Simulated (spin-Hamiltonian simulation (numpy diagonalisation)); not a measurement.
# Energy levels of trapped hydrogen in a magnetic field

Levels of a spin Hamiltonian for a trapped hydrogen atom with the field along x. Spin S = 1/2; g = 2.0038; A(¹H) = 1266 MHz.

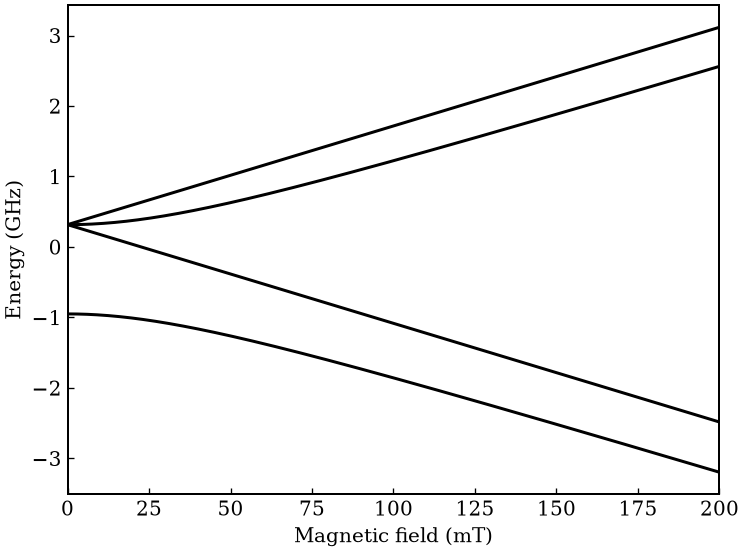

The diagram has 4 levels: 2S + 1 = 2 for the electron spin times 2I + 1 = 2 for the ¹H nucleus. At zero field they fall into three groups between 0 and 1270 MHz above the lowest. The splitting comes from the hyperfine coupling alone. Towards strong fields the slopes approach ±g μ_B/2h = ±14.0 GHz/T.

Unless a measurement is named, the values are calculated.
